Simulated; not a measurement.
**Run report: GaAs, single-point calculation**

- system: GaAs (Fm-3m, 2 atoms in the cell)
- method: DFT, PBE, PAW with the program's default frozen-core files, scalar-relativistic, no spin polarisation

Its volume is 0.93 times that of the source entry. It belongs to a series of runs on one base structure; here: volume scaled by 0.93, to set the pressure.

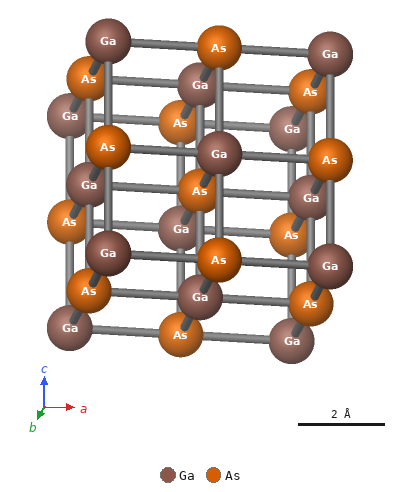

Fig. 1: The input geometry (ball-and-stick view of the cell 4 times as large as that of the calculation, set on its symmetry axes, seen at an oblique angle).

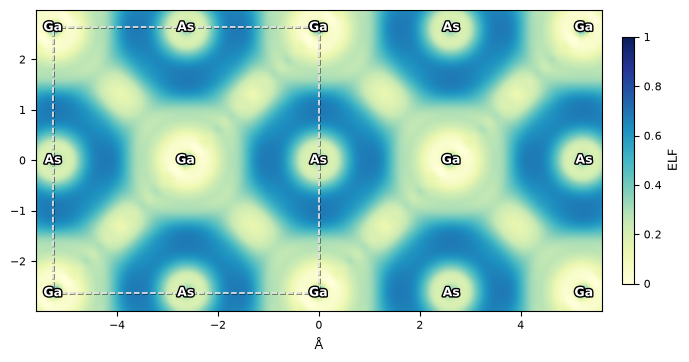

Fig. 2: ELF on the (001) plane of the conventional cell. Atoms in the plane: Ga and As. Ga–As (2.63 Å): the ELF is about 0.60 at the midpoint. The strong features right at Ga lie inside the PAW spheres (semicore, d or f shells) and say nothing about bonding. Core electrons are frozen (PAW), so the fields are smoothed inside the atomic spheres.

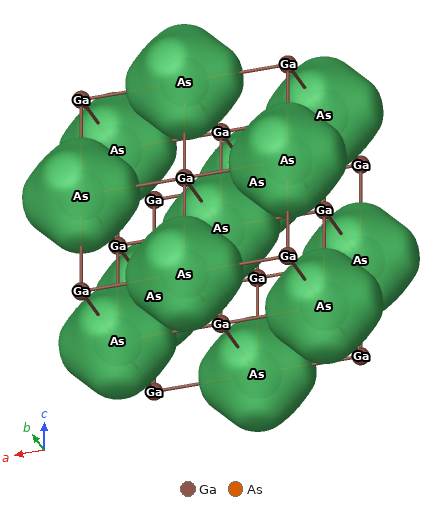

Fig. 3: Isosurface of the ELF at 0.5 (green), seen at an oblique angle. Only the valence region is drawn (cores and ρ < 0.01 e/Å³ removed). Sticks mark near contacts. The outline is the cell set on symmetry axes. Values along the shortest contacts: Ga–As (2.63 Å): the ELF is about 0.60 at the midpoint.

The input that produced these results follows, with the program's output.

The input:
```yaml
crystal:
  lattice:
    - [0.0, 2.6313614346, 2.6313614346]
    - [2.6313614346, 0.0, 2.6313614346]
    - [2.6313614346, 2.6313614346, 0.0]
  atoms:
    - { symbol: Ga, position: [0.0, 0.0, 0.0] }
    - { symbol: As, position: [0.5, 0.5, 0.5] }
kpoints:
  mp_grid: { grid: [14, 14, 14] }
scf:
  occupations: { method: fermi_dirac, width: 0.05 }
hamiltonian:
  xc: pbe
  pseudopotentials: { kind: paw }
output:
  forces: true
  stress: true
  eigenvalues: true
  write_density: true
  write_potential: true
  elf: true
  volumetric_format: npy
```

Command:
```bash
dft run input.yaml --threads 1 --pin off --max-ram 3584MiB --backend cpu --events-out ev --progress --plain --runs-dir out
```

What the program printed:
```
Engine: dft, aarch64-unknown-linux-gnu
Pseudopotentials: kind: paw
Pseudopotential: Ga, paw, valence charge 13, recommended cutoff 420 eV (normal), Ga.paw
Pseudopotential: As, paw, valence charge 15, recommended cutoff 420 eV (normal), As.paw
Functional definition: PBE
  parameter kappa = 0.804
  parameter beta = 0.06672455060314922
  exchange = pbe_x(kappa = kappa, mu = beta*pi^2/3)
  correlation = pbe_c(beta = beta)
Crystal: 2 atoms, lattice volume = 36.439 Å³
Basis set: ecut = 420 eV, 725 PW (Γ), exchange–correlation on 50×50×50 points (8 copies of the dense FFT grid, shifted against one another)
Bands: 18, of which v1, the nominal top of the filled ones, is band 14 counted from 1 (13 counted from 0)
Symmetry: 48 space group operations
Space group: Fm-3m (ITA 225), of the structure as read, at distance tolerance 3.3e-5 Å
k-points: 104 of 2744
Non-local potential: Ga, projectors of the file, l = 0: 2, l = 1: 2, l = 2: 3, l = 3: 1
Non-local potential: As, projectors of the file, l = 0: 2, l = 1: 2, l = 2: 3, l = 3: 1
PAW form: soft (Blöchl's): semilocal exchange-correlation on the pseudo side does not see the compensation charge
PAW one-centre angular grid: Ga, 590 points (default); XC on 64 Gauss nodes
PAW one-centre angular grid: As, 590 points (default); XC on 64 Gauss nodes
Initial density: superposition of atomic densities (neutral atoms: chi_scale 0, normalization atom), corrected by the library's trained network
Initial wavefunctions: pseudopotential atomic-orbital guess
Functional: x = pbe(κ = 0.804, μ = 0.2195149727645171), c = pbe(β = 0.06672455060314922)
SCF iter   1: F=—  HF=-8639.159351 eV  |F-HF|=—  |Δ(HF+E_count)|=         —  Δρ=2.09e-3  dr2=2.09e-3  ethr=1.77e-3  ⟨swp⟩=5.5  Hψ=8389  notcnv=0
preconditioner: auto → Kerker (q_TF=auto, 2.611 Å⁻¹)  [metal: Δε(μ)=0.025 eV  Ē_g=15.788 eV  σ=0.050 eV  W_gap=0.12  n_scr=14 (ndim 8)  ℏωp=26.1 eV  f_vac=0.000  D(μ)=1.44/eV (n_scr^D=14)]
SCF iter   2: F=—  HF=-8639.158703 eV  |F-HF|=—  |Δ(HF+E_count)|=   6.49e-4  Δρ=1.56e-3  dr2=8.08e-4  ethr=7.46e-6  ⟨swp⟩=2.0  Hψ=3364  notcnv=0
SCF iter   3: F=—  HF=-8639.158764 eV  |F-HF|=—  |Δ(HF+E_count)|=   6.14e-5  Δρ=8.04e-4  dr2=1.95e-4  ethr=2.88e-6  ⟨swp⟩=2.0  Hψ=2772  notcnv=0
SCF iter   4: F=—  HF=-8639.158584 eV  |F-HF|=—  |Δ(HF+E_count)|=   1.80e-4  Δρ=3.97e-4  dr2=2.34e-5  ethr=6.96e-7  ⟨swp⟩=2.0  Hψ=2808  notcnv=0
SCF iter   5: F=—  HF=-8639.158578 eV  |F-HF|=—  |Δ(HF+E_count)|=   5.93e-6  Δρ=1.09e-4  dr2=5.05e-6  ethr=8.36e-8  ⟨swp⟩=2.0  Hψ=2695  notcnv=0
SCF iter   6: F=—  HF=-8639.158578 eV  |F-HF|=—  |Δ(HF+E_count)|=   3.11e-8  Δρ=3.04e-5  dr2=4.40e-7  ethr=1.81e-8  ⟨swp⟩=2.1  Hψ=3084  notcnv=0
SCF iter   7: F=—  HF=-8639.158578 eV  |F-HF|=—  |Δ(HF+E_count)|=   5.27e-8  Δρ=3.40e-5  dr2=2.24e-7  ethr=3.57e-10  ⟨swp⟩=8.1  Hψ=12730  notcnv=0
SCF iter   8: F=-8639.158578 eV  HF=-8639.158578 eV  |F-HF|=4.02e-8  |Δ(HF+E_count)|=   9.17e-8  Δρ=1.10e-5  dr2=2.17e-8  ethr=3.57e-10  ⟨swp⟩=5.5  Hψ=11090  notcnv=0
SCF 1 converged in 8 iterations: F = -8639.158578 eV  dr2 = 2.17e-8
  greatest PAW one-centre occupation: 0.999 electrons in one spin orbital (limit 2), on the As atom at site 1 (counted from 0), in its partial waves of l = 2
SCF converged after 8 iterations
Free energy (F): -8639.158578 eV
Harris-Foulkes:  -8639.158578 eV  (|F-HF|=4.02e-8)
Internal energy: -8639.147288 eV  (E = F + TS)
E sigma→0 (E₀):  -8639.152933 eV
Entropy (-TS):   -0.011290 eV (-5.645 meV/atom)
Fermi energy:    11.266394 eV
--- Per-component energies (eV) ---
  E_band       = -230.440555
  E_kinetic    = 219.844783
  E_local      = -3287.213883  (includes V_loc(G=0)·N_el)
  E_nonlocal   = -246.393597
  E_hartree    = 1699.704091
  E_xc         = -149.177980
  E_vxc        = -138.396042  (∫ρ·V_xc dr)
  E_paw        = -3823.135149  (= ΣΔE_a)
  E_vpaw       = -177.699012  (= ΣTr[D̂ρ^β])
  E_aug_tail   = -0.000112  (compensation charges beyond the density's cutoff)
  E_ewald      = -3052.775441
  E_smearing   = -0.011290  (= −TS)
  E_closure    = -0.000000  (closes the sum)
  Σ components = -8639.158578   (vs F -8639.158578, Δ=0.00e0)
--- Forces (eV/Å), atoms counted from 1 ---
  atom   1  Ga    -0.00000000    -0.00000000     0.00000000
  atom   2  As     0.00000000     0.00000000    -0.00000000
  max |Σ_I F_I| component: 5.26e-31 eV/Å
--- Stress (GPa, compression-positive) ---
        6.051171       0.000000       0.000000
       -0.000000       6.051171       0.000000
       -0.000000       0.000000       6.051171
  P = ⅓ Tr σ = 6.0512 GPa (60.512 kbar)
--- Band table (eV; the first three rows and the last of 104) ---
  k-point 0: bands = ["-24.1445", "-24.1445", "-24.1360", "-24.1360", "-24.1360", "-3.5845", "-3.5845", "-3.5640", "-3.5640", "-3.5640", "-2.3990", "11.3014", "11.3014", "11.3014", "11.7893", "18.6291", "18.6291", "18.6291"]
  k-point 1: bands = ["-24.1445", "-24.1445", "-24.1360", "-24.1359", "-24.1359", "-3.5861", "-3.5861", "-3.5643", "-3.5626", "-3.5626", "-2.3256", "10.1325", "11.2947", "11.2947", "12.7777", "18.2510", "18.4860", "18.4860"]
  k-point 2: bands = ["-24.1444", "-24.1444", "-24.1358", "-24.1356", "-24.1356", "-3.5913", "-3.5913", "-3.5654", "-3.5579", "-3.5579", "-2.1070", "8.6814", "11.2837", "11.2837", "13.6471", "17.5107", "17.5107", "17.7219"]
  k-point 103: bands = ["-24.1457", "-24.1432", "-24.1352", "-24.1339", "-24.1316", "-3.7497", "-3.5930", "-3.5634", "-3.5448", "-3.5088", "1.3039", "5.4227", "6.2345", "6.8780", "13.3423", "16.1214", "18.0680", "20.0042"]
```

File rho_z.tsv:
```
# z_ang	rho[e/angstrom^3]
# format = dft-planar-average/11
# lattice	0.000000000	2.631361435	2.631361435
# lattice	2.631361435	0.000000000	2.631361435
# lattice	2.631361435	2.631361435	0.000000000
# sites	2
# site	31	0.000000000	0.000000000	0.000000000
# site	33	2.631361435	2.631361435	2.631361435
0.000000	1.513388e0
0.148852	1.329719e0
0.297705	9.330849e-1
0.446557	5.856052e-1
0.595409	3.931673e-1
0.744261	3.180335e-1
0.893114	3.045530e-1
1.041966	3.353069e-1
1.190818	4.284366e-1
1.339671	6.166500e-1
1.488523	9.077565e-1
1.637375	1.235435e0
1.786227	1.460540e0
1.935080	1.460540e0
2.083932	1.235435e0
2.232784	9.077565e-1
2.381636	6.166500e-1
2.530489	4.284366e-1
2.679341	3.353069e-1
2.828193	3.045530e-1
2.977046	3.180335e-1
3.125898	3.931673e-1
3.274750	5.856052e-1
3.423602	9.330849e-1
3.572455	1.329719e0
```

File v_z.tsv:
```
# z_ang	v_es[eV]	v_tot[eV]
# format = dft-planar-average/11
# xc	pbe
# density_cutoff_ev	1680
# datasets	Ga=:simpson_from_first_knot:soft	As=:simpson_from_first_knot:soft
# lattice	0.000000000	2.631361435	2.631361435
# lattice	2.631361435	0.000000000	2.631361435
# lattice	2.631361435	2.631361435	0.000000000
# sites	2
# site	31	0.000000000	0.000000000	0.000000000
# site	33	2.631361435	2.631361435	2.631361435
0.000000	6.712561e0	-3.879054e0
0.148852	6.758173e0	-3.819114e0
0.297705	6.886494e0	-3.645436e0
0.446557	7.081462e0	-3.374495e0
0.595409	7.264985e0	-3.098235e0
0.744261	7.314702e0	-2.978421e0
0.893114	7.297779e0	-2.987438e0
1.041966	7.409035e0	-2.938842e0
1.190818	7.716551e0	-2.765427e0
1.339671	8.181333e0	-2.485089e0
1.488523	8.752643e0	-2.089126e0
1.637375	9.282306e0	-1.680126e0
1.786227	9.597864e0	-1.422040e0
1.935080	9.597864e0	-1.422040e0
2.083932	9.282306e0	-1.680126e0
2.232784	8.752643e0	-2.089126e0
2.381636	8.181333e0	-2.485089e0
2.530489	7.716551e0	-2.765427e0
2.679341	7.409035e0	-2.938842e0
2.828193	7.297779e0	-2.987438e0
2.977046	7.314702e0	-2.978421e0
3.125898	7.264985e0	-3.098235e0
3.274750	7.081462e0	-3.374495e0
3.423602	6.886494e0	-3.645436e0
3.572455	6.758173e0	-3.819114e0
```

Summary:

| quantity | value |
| --- | --- |
| outcome | converged |
| space group (tolerance 0.01 Å) | Fm-3m (225) |
| electrons treated | 28 |
| free energy | −8639.1586 eV |
| Fermi energy | 11.266 eV |
| pressure | 6.05 GPa |
| largest force (length of the vector) | under 0.001 eV/Å |
| hardware | 1 thread of Arm Neoverse V2, 24 GiB of memory available, shared host |
| wall time | 6.4 s |
| peak memory | 0.35 GiB |

Remarks:

The cell is under a pressure of 6.1 GPa at this level, so it is not at its equilibrium volume.
